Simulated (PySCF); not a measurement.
# C$_{5}$H$_{14}$N$_{2}$Si (SMILES CC(C)N1CCN[SiH2]1): what the fields show

Input file:

```
{"job": {"kind": "nmr", "xc": "PBE0", "basis": "pcSseg-1"}, "charge": 0, "multiplicity": 1}
C     -1.899389    -1.197334     0.234648
C     -1.234261     0.143165     0.548455
C     -1.987854     1.297052    -0.097516
N      0.161312     0.187029     0.163880
C      1.102027    -0.623952     0.913619
C      2.499413    -0.254512     0.420872
N      2.380243    -0.075235    -1.016573
Si     0.806826     0.544604    -1.416398
H     -1.912943    -1.373379    -0.853425
H     -2.937958    -1.222890     0.599767
H     -1.360303    -2.034089     0.704232
H     -1.275812     0.291882     1.646249
H     -3.037475     1.316806     0.230811
H     -1.521565     2.260148     0.156028
H     -1.994104     1.197798    -1.197498
H      1.007625    -0.424839     1.996870
H      0.935416    -1.712251     0.768154
H      2.840632     0.663771     0.942236
H      3.214174    -1.057531     0.670472
H      3.230068     0.192676    -1.496734
H      0.733108     2.003855    -1.761800
H      0.179394    -0.177339    -2.573749
```

Command:

```sh
OMP_NUM_THREADS=1 python probes_run.py task.json out
```

Geometry: PBE0-D3(BJ)/def2-SVP.

Computed with PBE0/pcSseg-1, SCF density, gas phase, non-relativistic (PySCF 2.14.0).

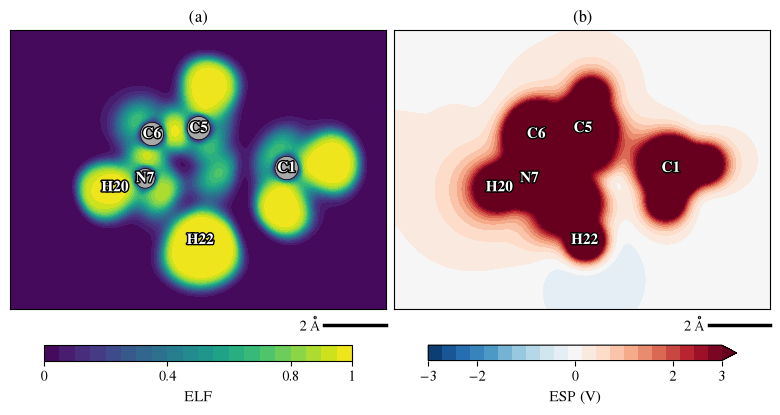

Figure 1. (a) ELF; (b) electrostatic potential on the plane of atoms C6, N7 and H20. Grey discs cover the atomic cores in the ELF map.

### Interpret the plot.

- The plane passes through C, N and H nuclei.
- C–N (1.45 Å): the ELF peaks at about 0.90 between the atoms: a covalent bond.
- C–C (1.53 Å): the ELF peaks at about 0.95 between the atoms (localised, covalent bonding).
- N–H (1.01 Å): the ELF climbs to about 1 towards the hydrogen, as it does in any bond to H; an ordinary covalent bond to hydrogen.
- In this plane, outside the dense part of the molecule, the potential is most negative (−0.3 V) near H22.

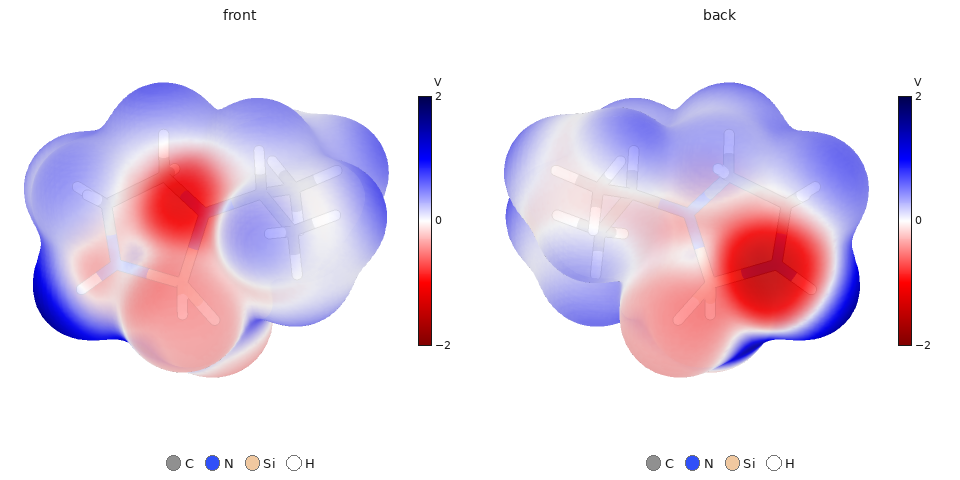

Figure 2. The electrostatic potential painted on the density surface at 0.002 e/bohr³, seen from the front and from behind; red is negative and blue positive.

### Where is the surface potential most negative and most positive?

The most negative region (about −1.4 V) lies over N7, the most positive (about +1.5 V) over H20. N7 is a likely acceptor of a hydrogen bond.

### What dipole moment does the calculation give?

Its dipole moment is 0.91 D.

Cost: the PBE0/pcSseg-1 NMR shielding run behind this (22 atoms in its input) needed 2.7 min of wall time on one thread of Intel Xeon at 2.5 GHz, with a peak memory of 1 GiB. The host was shared, so the time is rough.
